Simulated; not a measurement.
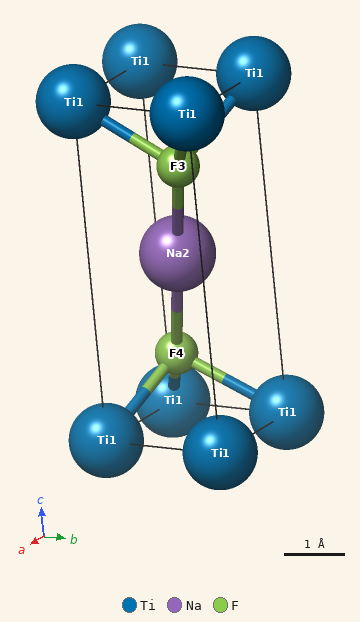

The structure (ball-and-stick view of the cell of the calculation, set on other vectors, seen slightly off an axis; atoms are numbered from 1 in the order of the input).

# Run report: NaTiF2, single-point calculation (part 1 of 2)

NaTiF2 (P1, 4 atoms in the cell), computed with DFT, PBE, plane waves, PAW, Ueff = 6.64 eV on Ti d.

The structure is a cell in which some sites were substituted by a generator. The run did not end well. Figures and captions count atoms from 1; the log counts them from 0 in places.

Log:
```
Ti: projections on atomic orbitals take those of the free atom [Ne] 3s2 3p6 3d2 4s2, of charge +0.00 (hamiltonian.pseudopotentials.projection_atoms); the dataset's partial waves leave at most 4.1e-7 of an orbital's norm unspanned inside its sphere
Na: projections on atomic orbitals take those of the free atom [He] 2s2 2p6 3s1, of charge +0.00 (hamiltonian.pseudopotentials.projection_atoms); the dataset's partial waves leave at most 1.8e-8 of an orbital's norm unspanned inside its sphere
F: projections on atomic orbitals take those of the free atom [He] 2s2 2p5, of charge +0.00 (hamiltonian.pseudopotentials.projection_atoms); the dataset's partial waves leave at most 1.6e-8 of an orbital's norm unspanned inside its sphere
Engine: dft, aarch64-unknown-linux-gnu
Pseudopotentials: kind: paw
Pseudopotential: Ti, paw, valence charge 12, recommended cutoff 420 eV (normal), Ti.paw
Pseudopotential: Na, paw, valence charge 9, recommended cutoff 420 eV (normal), Na.paw
Pseudopotential: F, paw, valence charge 7, recommended cutoff 420 eV (normal), F.paw
Functional definition: PBE
  parameter kappa = 0.804
  parameter beta = 0.06672455060314922
  exchange = pbe_x(kappa = kappa, mu = beta*pi^2/3)
  correlation = pbe_c(beta = beta)
Crystal: 4 atoms, lattice volume = 50.825 Å³
Basis set: ecut = 420 eV, 979 PW (Γ), exchange–correlation on 50×50×100 points (8 copies of the dense FFT grid, shifted against one another)
Bands: 23, of which v1, the nominal top of the filled ones, is band 18 counted from 1 (17 counted from 0)
Symmetry: 1 space group operations
Space group: P1 (ITA 1), of the structure as read, at distance tolerance 3.7e-5 Å
Magnetic group: BNS 1.1 (UNI 1), of the structure as read, at distance tolerance 3.7e-5 Å
k-points: 74 of 147 (time reversal used)
Non-local potential: Ti, projectors of the file, l = 0: 3, l = 1: 2, l = 2: 3, l = 3: 1
Non-local potential: Na, projectors of the file, l = 0: 3, l = 1: 2, l = 2: 1
Non-local potential: F, projectors of the file, l = 0: 2, l = 1: 2, l = 2: 1
PAW form: soft (Blöchl's): semilocal exchange-correlation on the pseudo side does not see the compensation charge
PAW one-centre angular grid: Ti, 590 points (default); XC on 64 Gauss nodes
PAW one-centre angular grid: Na, 110 points (default); XC on 64 Gauss nodes
PAW one-centre angular grid: F, 110 points (default); XC on 64 Gauss nodes
Initial density: superposition of atomic densities (chi_scale 0.1, normalization cell, long waves kept (reshape's long-wave potential 0.52 eV rms))
Starting moments: Σ|m| = 1.3 μB on 1 of 4 sites
Initial wavefunctions: pseudopotential atomic-orbital guess
Functional: x = pbe(κ = 0.804, μ = 0.2195149727645171), c = pbe(β = 0.06672455060314922)
SCF iter   1: F=—  HF=-5606.266875 eV  |F-HF|=—  |Δ(HF+E_count)|=         —  Δρ=1.64e-1 (↑1.64e-1 ↓1.12e-1)  dr2=3.31e1  dr2_m=9.55e-1  M=2.339 μB ∫|m|=2.603 μB  β_m=1.00  ethr=3.10e-3  ⟨swp⟩=5.3  Hψ=14265  notcnv=0
preconditioner: auto → Kerker (q_TF=auto, 2.564 Å⁻¹)  [metal: Δε(μ)=0.002 eV  Ē_g=6.619 eV  σ=0.100 eV  W_gap=0.01  n_scr=16 (ndim 8)  ℏωp=20.2 eV  f_vac=0.000  D(μ)=3.43/eV (n_scr^D=36)]
spin=Collinear: Kerker preconditioning applied to the charge; magnetization (m = ρ↑ − ρ↓) channel mixes plain (no charge-response kernel on spin).
SCF iter   2: F=—  HF=-5601.169369 eV  |F-HF|=—  |Δ(HF+E_count)|=    5.10e0  Δρ=4.80e-2 (↑4.06e-2 ↓4.80e-2)  dr2=5.04e0  dr2_m=6.05e-2  M=2.220 μB ∫|m|=2.330 μB  β_m=0.30  ethr=3.10e-3  ⟨swp⟩=3.0  Hψ=8562  notcnv=0
SCF iter   3: F=—  HF=-5600.818552 eV  |F-HF|=—  |Δ(HF+E_count)|=   3.51e-1  Δρ=2.79e-2 (↑2.74e-2 ↓2.79e-2)  dr2=2.04e0  dr2_m=7.97e-2  M=2.222 μB ∫|m|=2.268 μB  β_m=0.30  ethr=3.10e-3  ⟨swp⟩=3.2  Hψ=7880  notcnv=0  defer=44
SCF iter   4: F=—  HF=-5600.634814 eV  |F-HF|=—  |Δ(HF+E_count)|=   1.84e-1  Δρ=3.03e-2 (↑3.03e-2 ↓1.61e-2)  dr2=9.07e-1  dr2_m=1.07e-1  M=2.223 μB ∫|m|=2.233 μB  β_m=0.30  ethr=3.10e-3  ⟨swp⟩=3.6  Hψ=7948  notcnv=0  defer=63
SCF iter   5: F=—  HF=-5600.781100 eV  |F-HF|=—  |Δ(HF+E_count)|=   1.46e-1  Δρ=1.69e-2 (↑1.69e-2 ↓1.14e-2)  dr2=3.68e-1  dr2_m=4.19e-2  M=2.265 μB ∫|m|=2.276 μB  β_m=1.00  ethr=2.59e-3  ⟨swp⟩=2.1  Hψ=5068  notcnv=0  defer=108
SCF iter   6: F=—  HF=-5600.970997 eV  |F-HF|=—  |Δ(HF+E_count)|=   1.90e-1  Δρ=1.09e-2 (↑1.09e-2 ↓6.95e-3)  dr2=4.69e-2  dr2_m=1.63e-2  M=2.437 μB ∫|m|=2.445 μB  β_m=1.00  ethr=1.05e-3  ⟨swp⟩=3.9  Hψ=7130  notcnv=0  defer=107
SCF iter   7: F=—  HF=-5601.124814 eV  |F-HF|=—  |Δ(HF+E_count)|=   1.54e-1  Δρ=4.95e-3 (↑4.95e-3 ↓2.84e-3)  dr2=1.85e-2  dr2_m=1.18e-3  M=2.449 μB ∫|m|=2.458 μB  β_m=1.00  ethr=1.34e-4  ⟨swp⟩=2.9  Hψ=7024  notcnv=0  defer=109
SCF iter   8: F=—  HF=-5601.228862 eV  |F-HF|=—  |Δ(HF+E_count)|=   1.04e-1  Δρ=5.34e-3 (↑5.34e-3 ↓2.04e-3)  dr2=2.10e-2  dr2_m=2.44e-3  M=2.406 μB ∫|m|=2.415 μB  β_m=0.30  ethr=5.28e-5  ⟨swp⟩=2.7  Hψ=6927  notcnv=0  defer=112
Mixer restart at iter 8: flushing history
spin-set hold released at iteration 8 (site moments contracting): the magnetisation degrees of freedom join the quasi-Newton model from the next iteration; the mixer history was flushed
SCF iter   9: F=—  HF=-5601.293236 eV  |F-HF|=—  |Δ(HF+E_count)|=   6.44e-2  Δρ=4.70e-3 (↑4.70e-3 ↓1.26e-3)  dr2=2.12e-2  dr2_m=2.35e-3  M=2.380 μB ∫|m|=2.389 μB  β_m=0.59  ethr=5.28e-5  ⟨swp⟩=2.1  Hψ=4604  notcnv=0  defer=111
SCF iter  10: F=—  HF=-5601.435244 eV  |F-HF|=—  |Δ(HF+E_count)|=   1.42e-1  Δρ=6.59e-3 (↑6.59e-3 ↓2.50e-3)  dr2=1.12e-1  dr2_m=4.58e-3  M=2.231 μB ∫|m|=2.252 μB  β_m=0.82  ethr=5.28e-5  ⟨swp⟩=2.4  Hψ=6828  notcnv=0  defer=111
SCF iter  11: F=—  HF=-5601.454190 eV  |F-HF|=—  |Δ(HF+E_count)|=   1.89e-2  Δρ=5.18e-3 (↑5.18e-3 ↓2.05e-3)  dr2=9.91e-2  dr2_m=2.26e-3  M=2.222 μB ∫|m|=2.240 μB  β_m=0.91  ethr=5.28e-5  ⟨swp⟩=2.3  Hψ=5432  notcnv=0  defer=107
SCF iter  12: F=—  HF=-5601.454163 eV  |F-HF|=—  |Δ(HF+E_count)|=   2.66e-5  Δρ=3.21e-3 (↑3.21e-3 ↓2.26e-3)  dr2=5.01e-2  dr2_m=7.94e-4  M=2.211 μB ∫|m|=2.219 μB  β_m=0.94  ethr=5.28e-5  ⟨swp⟩=3.0  Hψ=6906  notcnv=0  defer=107
SCF iter  13: F=—  HF=-5601.442612 eV  |F-HF|=—  |Δ(HF+E_count)|=   1.16e-2  Δρ=1.44e-3 (↑1.44e-3 ↓8.99e-4)  dr2=4.47e-3  dr2_m=2.16e-4  M=2.196 μB ∫|m|=2.203 μB  β_m=0.96  ethr=5.28e-5  ⟨swp⟩=2.6  Hψ=7447  notcnv=0  defer=70
SCF iter  14: F=—  HF=-5601.444249 eV  |F-HF|=—  |Δ(HF+E_count)|=   1.64e-3  Δρ=1.48e-3 (↑1.48e-3 ↓7.52e-4)  dr2=1.76e-3  dr2_m=2.37e-4  M=2.205 μB ∫|m|=2.214 μB  β_m=0.95  ethr=1.28e-5  ⟨swp⟩=2.1  Hψ=4890  notcnv=0  defer=55
SCF iter  15: F=—  HF=-5601.446343 eV  |F-HF|=—  |Δ(HF+E_count)|=   2.09e-3  Δρ=8.29e-4 (↑8.29e-4 ↓2.52e-4)  dr2=5.75e-4  dr2_m=9.91e-5  M=2.213 μB ∫|m|=2.232 μB  β_m=0.98  ethr=5.04e-6  ⟨swp⟩=2.1  Hψ=6612  notcnv=0  defer=54
SCF iter  16: F=—  HF=-5601.447173 eV  |F-HF|=—  |Δ(HF+E_count)|=   8.29e-4  Δρ=3.85e-4 (↑3.85e-4 ↓1.23e-4)  dr2=1.08e-4  dr2_m=1.53e-5  M=2.219 μB ∫|m|=2.244 μB  β_m=0.99  ethr=1.64e-6  ⟨swp⟩=2.1  Hψ=6161  notcnv=0  defer=50
SCF iter  17: F=—  HF=-5601.447490 eV  |F-HF|=—  |Δ(HF+E_count)|=   3.18e-4  Δρ=3.51e-4 (↑3.51e-4 ↓1.34e-4)  dr2=4.06e-5  dr2_m=1.30e-5  M=2.221 μB ∫|m|=2.248 μB  β_m=0.99  ethr=3.09e-7  ⟨swp⟩=2.1  Hψ=6233  notcnv=0  defer=49
SCF iter  18: F=—  HF=-5601.447644 eV  |F-HF|=—  |Δ(HF+E_count)|=   1.54e-4  Δρ=3.28e-4 (↑3.28e-4 ↓6.74e-5)  dr2=3.16e-5  dr2_m=1.17e-5  M=2.220 μB ∫|m|=2.246 μB  β_m=1.00  ethr=1.16e-7  ⟨swp⟩=2.1  Hψ=6023  notcnv=0  defer=48
SCF iter  19: F=—  HF=-5601.447828 eV  |F-HF|=—  |Δ(HF+E_count)|=   1.84e-4  Δρ=3.38e-4 (↑3.38e-4 ↓3.52e-5)  dr2=3.21e-5  dr2_m=1.29e-5  M=2.220 μB ∫|m|=2.246 μB  β_m=1.00  ethr=9.01e-8  ⟨swp⟩=2.3  Hψ=5037  notcnv=0  defer=48
SCF iter  20: F=—  HF=-5601.447716 eV  |F-HF|=—  |Δ(HF+E_count)|=   1.12e-4  Δρ=3.36e-4 (↑3.36e-4 ↓3.63e-5)  dr2=3.51e-5  dr2_m=1.26e-5  M=2.220 μB ∫|m|=2.246 μB  β_m=1.00  ethr=9.01e-8  ⟨swp⟩=1.9  Hψ=3615  notcnv=0  defer=47
SCF iter  21: F=—  HF=-5601.447550 eV  |F-HF|=—  |Δ(HF+E_count)|=   1.67e-4  Δρ=3.22e-4 (↑3.22e-4 ↓3.86e-5)  dr2=3.20e-5  dr2_m=1.15e-5  M=2.220 μB ∫|m|=2.246 μB  β_m=0.04  ethr=9.01e-8  ⟨swp⟩=2.0  Hψ=3867  notcnv=0  defer=47
SCF iter  22: F=—  HF=-5601.447479 eV  |F-HF|=—  |Δ(HF+E_count)|=   7.07e-5  Δρ=3.08e-4 (↑3.08e-4 ↓5.58e-5)  dr2=2.45e-5  dr2_m=1.08e-5  M=2.220 μB ∫|m|=2.246 μB  β_m=0.13  ethr=9.01e-8  ⟨swp⟩=2.1  Hψ=4425  notcnv=0  defer=47
SCF iter  23: F=—  HF=-5601.447251 eV  |F-HF|=—  |Δ(HF+E_count)|=   2.27e-4  Δρ=2.88e-4 (↑2.88e-4 ↓4.87e-5)  dr2=2.15e-5  dr2_m=9.30e-6  M=2.219 μB ∫|m|=2.245 μB  β_m=0.34  ethr=7.00e-8  ⟨swp⟩=2.0  Hψ=5257  notcnv=0  defer=47
SCF iter  24: F=—  HF=-5601.446708 eV  |F-HF|=—  |Δ(HF+E_count)|=   5.43e-4  Δρ=2.42e-4 (↑2.42e-4 ↓3.49e-5)  dr2=1.53e-5  dr2_m=6.52e-6  M=2.219 μB ∫|m|=2.244 μB  β_m=0.64  ethr=6.14e-8  ⟨swp⟩=2.4  Hψ=6130  notcnv=0  defer=47
SCF iter  25: F=—  HF=-5601.445888 eV  |F-HF|=—  |Δ(HF+E_count)|=   8.20e-4  Δρ=1.93e-4 (↑1.93e-4 ↓2.38e-5)  dr2=1.27e-5  dr2_m=4.19e-6  M=2.216 μB ∫|m|=2.240 μB  β_m=1.00  ethr=4.36e-8  ⟨swp⟩=3.1  Hψ=7001  notcnv=0  defer=46
SCF iter  26: F=—  HF=-5601.445627 eV  |F-HF|=—  |Δ(HF+E_count)|=   2.62e-4  Δρ=2.60e-4 (↑2.60e-4 ↓2.78e-5)  dr2=3.85e-5  dr2_m=7.61e-6  M=2.215 μB ∫|m|=2.238 μB  β_m=0.95  ethr=3.64e-8  ⟨swp⟩=2.3  Hψ=6260  notcnv=0  defer=46
SCF iter  27: F=—  HF=-5601.445238 eV  |F-HF|=—  |Δ(HF+E_count)|=   3.88e-4  Δρ=2.69e-4 (↑2.69e-4 ↓3.08e-5)  dr2=3.57e-5  dr2_m=8.27e-6  M=2.213 μB ∫|m|=2.235 μB  β_m=1.00  ethr=3.64e-8  ⟨swp⟩=3.0  Hψ=6608  notcnv=0  defer=45
SCF iter  28: F=—  HF=-5601.445261 eV  |F-HF|=—  |Δ(HF+E_count)|=   2.31e-5  Δρ=2.93e-4 (↑2.93e-4 ↓3.58e-5)  dr2=4.39e-5  dr2_m=9.78e-6  M=2.213 μB ∫|m|=2.235 μB  β_m=1.00  ethr=3.64e-8  ⟨swp⟩=2.0  Hψ=5723  notcnv=0  defer=45
SCF iter  29: F=—  HF=-5601.445332 eV  |F-HF|=—  |Δ(HF+E_count)|=   7.06e-5  Δρ=2.61e-4 (↑2.61e-4 ↓4.93e-5)  dr2=3.50e-5  dr2_m=7.51e-6  M=2.214 μB ∫|m|=2.235 μB  β_m=1.00  ethr=3.64e-8  ⟨swp⟩=2.0  Hψ=5546  notcnv=0  defer=45
SCF iter  30: F=—  HF=-5601.445311 eV  |F-HF|=—  |Δ(HF+E_count)|=   2.08e-5  Δρ=2.35e-4 (↑2.35e-4 ↓2.06e-5)  dr2=2.41e-5  dr2_m=6.40e-6  M=2.214 μB ∫|m|=2.236 μB  β_m=0.90  ethr=3.64e-8  ⟨swp⟩=2.0  Hψ=5514  notcnv=0  defer=45
SCF iter  31: F=—  HF=-5601.445298 eV  |F-HF|=—  |Δ(HF+E_count)|=   1.34e-5  Δρ=1.83e-4 (↑1.83e-4 ↓1.76e-5)  dr2=1.37e-5  dr2_m=3.90e-6  M=2.214 μB ∫|m|=2.237 μB  β_m=1.00  ethr=3.64e-8  ⟨swp⟩=2.1  Hψ=6017  notcnv=0  defer=45
SCF iter  32: F=—  HF=-5601.445299 eV  |F-HF|=—  |Δ(HF+E_count)|=   1.41e-6  Δρ=1.54e-4 (↑1.54e-4 ↓1.58e-5)  dr2=9.24e-6  dr2_m=2.77e-6  M=2.215 μB ∫|m|=2.237 μB  β_m=0.40  ethr=3.64e-8  ⟨swp⟩=2.1  Hψ=4500  notcnv=0  defer=45
SCF iter  33: F=—  HF=-5601.445339 eV  |F-HF|=—  |Δ(HF+E_count)|=   3.97e-5  Δρ=6.25e-5 (↑6.25e-5 ↓2.63e-5)  dr2=1.87e-6  dr2_m=5.06e-7  M=2.216 μB ∫|m|=2.240 μB  β_m=1.00  ethr=2.64e-8  ⟨swp⟩=2.2  Hψ=6097  notcnv=0  defer=45
SCF iter  34: F=—  HF=-5601.445350 eV  |F-HF|=—  |Δ(HF+E_count)|=   1.09e-5  Δρ=5.40e-5 (↑5.40e-5 ↓9.01e-6)  dr2=7.71e-7  dr2_m=3.21e-7  M=2.217 μB ∫|m|=2.240 μB  β_m=0.28  ethr=5.35e-9  ⟨swp⟩=2.1  Hψ=6137  notcnv=0  defer=45
SCF iter  35: F=—  HF=-5601.445335 eV  |F-HF|=—  |Δ(HF+E_count)|=   1.52e-5  Δρ=4.72e-5 (↑4.72e-5 ↓7.90e-6)  dr2=5.78e-7  dr2_m=2.51e-7  M=2.217 μB ∫|m|=2.240 μB  β_m=1.00  ethr=2.20e-9  ⟨swp⟩=2.3  Hψ=6096  notcnv=0  defer=45
SCF iter  36: F=—  HF=-5601.445327 eV  |F-HF|=—  |Δ(HF+E_count)|=   7.61e-6  Δρ=4.47e-5 (↑4.47e-5 ↓5.28e-6)  dr2=5.31e-7  dr2_m=2.20e-7  M=2.217 μB ∫|m|=2.240 μB  β_m=1.00  ethr=1.65e-9  ⟨swp⟩=2.1  Hψ=6053  notcnv=0  defer=45
SCF iter  37: F=—  HF=-5601.445332 eV  |F-HF|=—  |Δ(HF+E_count)|=   5.10e-6  Δρ=4.76e-5 (↑4.76e-5 ↓8.31e-6)  dr2=6.46e-7  dr2_m=2.45e-7  M=2.217 μB ∫|m|=2.240 μB  β_m=1.00  ethr=1.52e-9  ⟨swp⟩=2.0  Hψ=5688  notcnv=0  defer=45
SCF iter  38: F=—  HF=-5601.445321 eV  |F-HF|=—  |Δ(HF+E_count)|=   1.07e-5  Δρ=4.27e-5 (↑4.27e-5 ↓1.01e-5)  dr2=5.22e-7  dr2_m=1.92e-7  M=2.217 μB ∫|m|=2.240 μB  β_m=0.05  ethr=1.52e-9  ⟨swp⟩=2.4  Hψ=6078  notcnv=0  defer=45
SCF iter  39: F=—  HF=-5601.445318 eV  |F-HF|=—  |Δ(HF+E_count)|=   3.69e-6  Δρ=3.92e-5 (↑3.92e-5 ↓8.26e-6)  dr2=4.16e-7  dr2_m=1.69e-7  M=2.217 μB ∫|m|=2.240 μB  β_m=0.21  ethr=1.49e-9  ⟨swp⟩=2.0  Hψ=5732  notcnv=0  defer=45
SCF iter  40: F=—  HF=-5601.445305 eV  |F-HF|=—  |Δ(HF+E_count)|=   1.22e-5  Δρ=3.25e-5 (↑3.25e-5 ↓4.52e-6)  dr2=2.52e-7  dr2_m=1.19e-7  M=2.217 μB ∫|m|=2.240 μB  β_m=0.70  ethr=1.19e-9  ⟨swp⟩=2.4  Hψ=6142  notcnv=0  defer=45
SCF iter  41: F=—  HF=-5601.445283 eV  |F-HF|=—  |Δ(HF+E_count)|=   2.20e-5  Δρ=1.65e-5 (↑1.65e-5 ↓2.89e-6)  dr2=8.14e-8  dr2_m=2.96e-8  M=2.217 μB ∫|m|=2.240 μB  β_m=1.00  ethr=2.86e-10  ⟨swp⟩=8.4  Hψ=27168  notcnv=0
iter 42 met the thresholds in force, and the SCF goes on for the forces or the stress (scf.convergence.dr2_threshold)
SCF iter  42: F=-5601.445280 eV  HF=-5601.445280 eV  |F-HF|=5.50e-8  |Δ(HF+E_count)|=   3.25e-6  Δρ=6.85e-6 (↑6.85e-6 ↓2.10e-6)  dr2=1.38e-8  dr2_m=5.12e-9  M=2.217 μB ∫|m|=2.240 μB  β_m=1.00  ethr=2.33e-10  ⟨swp⟩=10.1  Hψ=26892  notcnv=0
SCF iter  43: F=—  HF=-5601.445280 eV  |F-HF|=—  |Δ(HF+E_count)|=   1.73e-7  Δρ=5.28e-6 (↑5.28e-6 ↓1.13e-6)  dr2=6.10e-9  dr2_m=3.00e-9  M=2.217 μB ∫|m|=2.240 μB  β_m=1.00  ethr=3.93e-11  ⟨swp⟩=3.4  Hψ=8551  notcnv=0
SCF iter  44: F=—  HF=-5601.445280 eV  |F-HF|=—  |Δ(HF+E_count)|=   9.54e-9  Δρ=4.40e-6 (↑4.40e-6 ↓1.42e-6)  dr2=4.73e-9  dr2_m=1.93e-9  M=2.217 μB ∫|m|=2.240 μB  β_m=1.00  ethr=1.74e-11  ⟨swp⟩=2.5  Hψ=6175  notcnv=0
SCF iter  45: F=—  HF=-5601.445280 eV  |F-HF|=—  |Δ(HF+E_count)|=   7.32e-8  Δρ=3.93e-6 (↑3.93e-6 ↓4.72e-7)  dr2=3.11e-9  dr2_m=1.68e-9  M=2.217 μB ∫|m|=2.241 μB  β_m=1.00  ethr=1.35e-11  ⟨swp⟩=2.4  Hψ=6093  notcnv=0
SCF iter  46: F=—  HF=-5601.445281 eV  |F-HF|=—  |Δ(HF+E_count)|=   8.57e-8  Δρ=3.70e-6 (↑3.70e-6 ↓4.60e-7)  dr2=3.58e-9  dr2_m=1.48e-9  M=2.217 μB ∫|m|=2.240 μB  β_m=1.00  ethr=8.90e-12  ⟨swp⟩=2.5  Hψ=6191  notcnv=0
SCF iter  47: F=—  HF=-5601.445281 eV  |F-HF|=—  |Δ(HF+E_count)|=   6.90e-8  Δρ=3.43e-6 (↑3.43e-6 ↓5.64e-7)  dr2=2.35e-9  dr2_m=1.28e-9  M=2.217 μB ∫|m|=2.240 μB  β_m=1.00  ethr=8.90e-12  ⟨swp⟩=2.5  Hψ=6212  notcnv=0
SCF iter  48: F=—  HF=-5601.445281 eV  |F-HF|=—  |Δ(HF+E_count)|=   7.24e-8  Δρ=3.26e-6 (↑3.26e-6 ↓3.75e-7)  dr2=2.18e-9  dr2_m=1.14e-9  M=2.217 μB ∫|m|=2.240 μB  β_m=1.00  ethr=6.72e-12  ⟨swp⟩=2.5  Hψ=6151  notcnv=0
SCF iter  49: F=—  HF=-5601.445281 eV  |F-HF|=—  |Δ(HF+E_count)|=   1.31e-7  Δρ=2.46e-6 (↑2.46e-6 ↓5.24e-7)  dr2=1.25e-9  dr2_m=6.33e-10  M=2.217 μB ∫|m|=2.240 μB  β_m=1.00  ethr=6.23e-12  ⟨swp⟩=3.1  Hψ=6589  notcnv=0
SCF iter  50: F=—  HF=-5601.445281 eV  |F-HF|=—  |Δ(HF+E_count)|=   1.62e-7  Δρ=2.03e-6 (↑2.03e-6 ↓4.18e-7)  dr2=2.53e-9  dr2_m=3.99e-10  M=2.217 μB ∫|m|=2.240 μB  β_m=1.00  ethr=3.57e-12  ⟨swp⟩=3.4  Hψ=8484  notcnv=0
SCF iter  51: F=—  HF=-5601.445281 eV  |F-HF|=—  |Δ(HF+E_count)|=   4.15e-8  Δρ=1.58e-6 (↑1.58e-6 ↓6.63e-7)  dr2=2.02e-9  dr2_m=2.11e-10  M=2.217 μB ∫|m|=2.240 μB  β_m=1.00  ethr=3.57e-12  ⟨swp⟩=2.9  Hψ=6350  notcnv=0
SCF iter  52: F=—  HF=-5601.445281 eV  |F-HF|=—  |Δ(HF+E_count)|=   5.50e-8  Δρ=9.82e-7 (↑9.82e-7 ↓8.38e-7)  dr2=1.39e-9  dr2_m=2.62e-11  M=2.217 μB ∫|m|=2.240 μB  β_m=0.98  ethr=3.57e-12  ⟨swp⟩=3.4  Hψ=8463  notcnv=0
```

The run behind this (4 atoms in its input) was stopped at its time limit after 7.3 min of wall time on one thread of Arm Neoverse V1, with a peak memory of 0.85 GiB. The command was `dft run input.yaml --threads 1 --pin off --max-ram 2560MiB --backend cpu --events-out ev --progress --plain --runs-dir out`. The host was shared, and the program was a development build.
